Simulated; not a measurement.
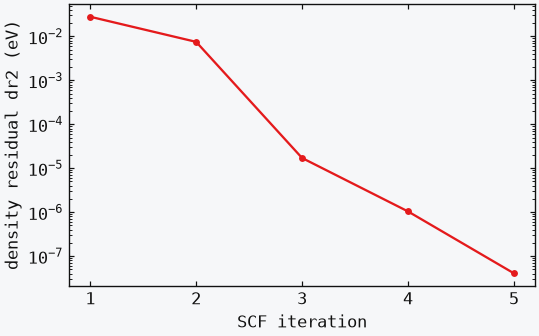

The plot shows the SCF iterations of a calculation: density residual dr2.

Te (1 atom in the cell), run with an electronic-structure code.

```
crystal:
  lattice:
    - [2.19469285, 0.0, 0.0]
    - [0.0, 2.19469285, 0.0]
    - [0.0, 0.0, 2.19469285]
  atoms:
    - { symbol: Te, position: [0.0, 0.0, 0.0] }
kpoints:
  mp_grid: { grid: [11, 11, 11] }
scf:
  occupations: { method: fermi_dirac, width: 0.03 }
  max_iter: 80
hamiltonian:
  xc: pbe
  pseudopotentials: { kind: all_electron, lapw: { basis_error: 0.0005 } }
output:
  forces: true
  stress: true
  eigenvalues: true
```

Launched with:
```bash
dft run input.yaml --threads 1 --pin off --max-ram 2048MiB --backend cpu --events-out ev --progress --plain --runs-dir out
```

How did this run end?

The run converged; it took 5 iterations. The residual falls at every step.

What is the residual at the start and at the end?

It starts near 0.03 and ends near 4 × 10⁻⁸ eV.

Is anything amiss with this input?

The input holds a fault (a lattice far too small). The SCF closed all the same, which doesn't make the results meaningful for the real system.

The run behind this needed 6.4 s of wall time on one thread of Arm Neoverse V2, with a peak memory of 0.29 GiB. The host was shared, so the time is rough. The program was a development build.
